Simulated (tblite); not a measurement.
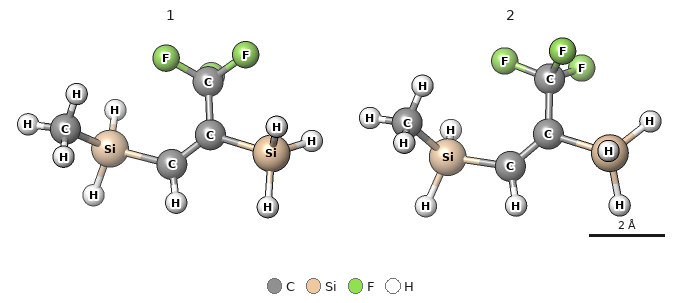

Two geometries of C4H9F3Si2, drawn at one scale. One is the start of a relaxation, the other its converged end. The picture is a ball-and-stick view, seen face on.

All numbers below come from GFN2-xTB geometry optimisation, gas phase in tblite. 

Which of the two is the end point?

Answer. Structure 1 is the relaxed one. The largest move after the best rigid fit is that of an F atom, 0.93 Å. Largest moves by element: F 0.93 Å, H 0.86 Å, Si 0.29 Å, C 0.18 Å. Near-neighbour distances that change, for instance: C–Si 1.831 → 1.898 Å, C–Si 1.863 → 1.898 Å, C–C 1.515 → 1.489 Å, H–Si 1.488 → 1.462 Å. Among the angles between lasting bonds that change: C–C–C 128.6° → 119.5°, Si–C–H 110.6° → 115.7°, Si–C–C 109.1° → 114.1°. Among other motions, groups turn about C–C by about 45°, C–Si by about 30°. After 150 geometry steps the energy has fallen by 28.5 kJ/mol. Cost: 2.2 s on 1 thread of Arm Neoverse N1, on a shared host.
